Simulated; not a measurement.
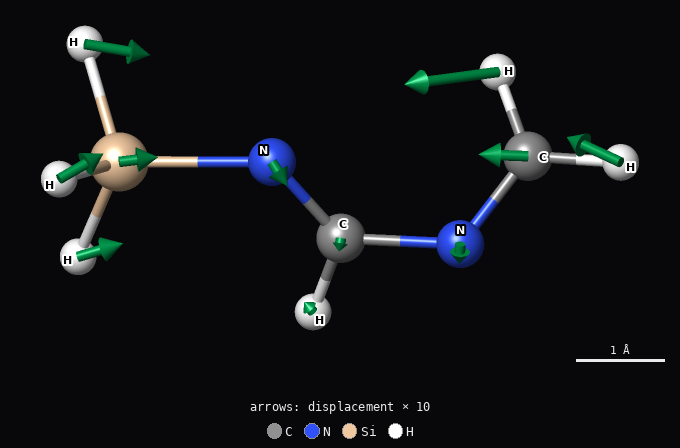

This is a relaxation of C2H6N2Si. The starting structure is drawn; green arrows show the displacements, 10 times their true length. The two geometries are superimposed by the best rigid fit.

The picture is a ball-and-stick view, seen at a tilt.

The start comes from PBE-D4/def2-SVP.

These are results of RKS PBE0-D4/def2-TZVP, not measurements.

Input
```yaml
crystal:
  periodic: [false, false, false]
  atoms:
    - {symbol: C, position_ang: [-1.566002, 1.778248, -0.887746]}
    - {symbol: N, position_ang: [-0.831270, 0.898459, -1.446975]}
    - {symbol: C, position_ang: [-0.237503, -0.130838, -0.720019]}
    - {symbol: N, position_ang: [0.528130, 0.071951, 0.286712]}
    - {symbol: Si, position_ang: [1.404626, -1.207194, 1.118104]}
    - {symbol: H, position_ang: [-1.833447, 1.741716, 0.193294]}
    - {symbol: H, position_ang: [-1.956284, 2.623286, -1.487635]}
    - {symbol: H, position_ang: [-0.452222, -1.132394, -1.174101]}
    - {symbol: H, position_ang: [1.092524, -2.587820, 0.577351]}
    - {symbol: H, position_ang: [2.882061, -0.961534, 0.988075]}
    - {symbol: H, position_ang: [1.034686, -1.150879, 2.573740]}
basis:
  gaussian: {orbitals: def2-TZVP}
hamiltonian: {xc: pbe0, dispersion: d4}
relax: {f_tol: 0.005, max_steps: 150}
```

Launched with:
```bash
dft run in.yaml --threads 4 --pin off --events-out ev --progress --plain --max-ram 10444MiB
```

### Atoms of which element are displaced furthest, and by how much?

Hydrogen: up to 0.13 Å, against 0.06 Å for carbon.

### Describe the change and its energy.

After 10 accepted moves (12 points after the start) the energy has fallen by 1.57 kcal/mol. The largest force component goes from 0.75 to 0.0032 eV/Å. The line search rejected the trial steps at points 2, 11 of the run, counted from 0. The atom that moves furthest after the best rigid fit is H6 (0.13 Å). By element the largest moves are H 0.13 Å, C 0.06 Å, Si 0.05 Å, N 0.03 Å. Among the contacts that change: N4–Si5 1.759 → 1.734 Å, Si5–H9 1.515 → 1.495 Å, C3–H8 1.120 → 1.100 Å, C1–H6 1.114 → 1.095 Å. Among the angles between lasting bonds that change: C1–N2–C3 121.8° → 119.3°. Cost: 39 s on 4 threads of Arm Neoverse V1 (shared host).
